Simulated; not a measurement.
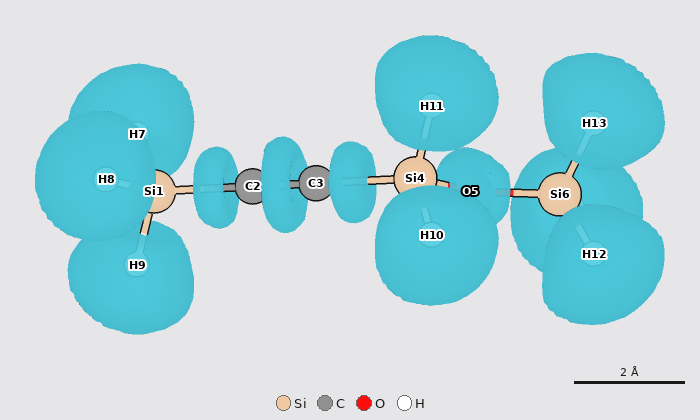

The picture shows: C2H8OSi3 (SMILES [SiH3]C#C[SiH2]O[SiH3]). Isosurface of the electron localisation function at 0.8 (cyan), seen from one side. Core shells and regions of very low density are left out.

Method: SCF cam_b3lyp, Gaussian basis.

Input

```
crystal:
  periodic: [false, false, false]
  atoms:
    - { symbol: Si, position_ang: [3.9349, 0.2385, -0.1346] }
    - { symbol: C, position_ang: [2.119, 0.0116, 0.2471] }
    - { symbol: C, position_ang: [0.9496, -0.1324, 0.487] }
    - { symbol: Si, position_ang: [-0.8738, -0.3524, 0.8486] }
    - { symbol: O, position_ang: [-1.8322, 0.0696, -0.4313] }
    - { symbol: Si, position_ang: [-3.4408, 0.1261, -0.7973] }
    - { symbol: H, position_ang: [4.3331, -0.6032, -1.2918] }
    - { symbol: H, position_ang: [4.7628, -0.1513, 1.0355] }
    - { symbol: H, position_ang: [4.225, 1.6579, -0.462] }
    - { symbol: H, position_ang: [-1.254, 0.4756, 2.0192] }
    - { symbol: H, position_ang: [-1.146, -1.7679, 1.1988] }
    - { symbol: H, position_ang: [-4.1338, 1.0361, 0.1463] }
    - { symbol: H, position_ang: [-4.0247, -1.2322, -0.6831] }
    - { symbol: H, position_ang: [-3.6191, 0.6239, -2.1824] }
basis:
  gaussian:
    orbitals: cc-pVDZ
hamiltonian:
  xc: cam_b3lyp
output:
  orbitals: {}
```

Command:

```sh
python c2h8osi3.py --basis-set cc-pVDZ
```

What do the ELF domains correspond to?

Answer. The surface consists of one region between bonded C–C atoms (shared pairs), two regions between bonded C–Si atoms (shared pairs), eight regions around hydrogen nuclei and one region wrapped around O (its lone pairs, merged into a ring or cap).

Values along some short contacts:
C–C (1.20 Å): the ELF peaks at about 0.85 between the atoms (a short, multiple covalent bond). Si–O (1.65 Å): the ELF peaks at about 0.85 between the atoms: a polar covalent bond.

Timing: the run behind this (14 atoms in its input) took 7.6 s on one thread of Arm Neoverse V1. The host was shared, so the time is rough. The program was a development build.
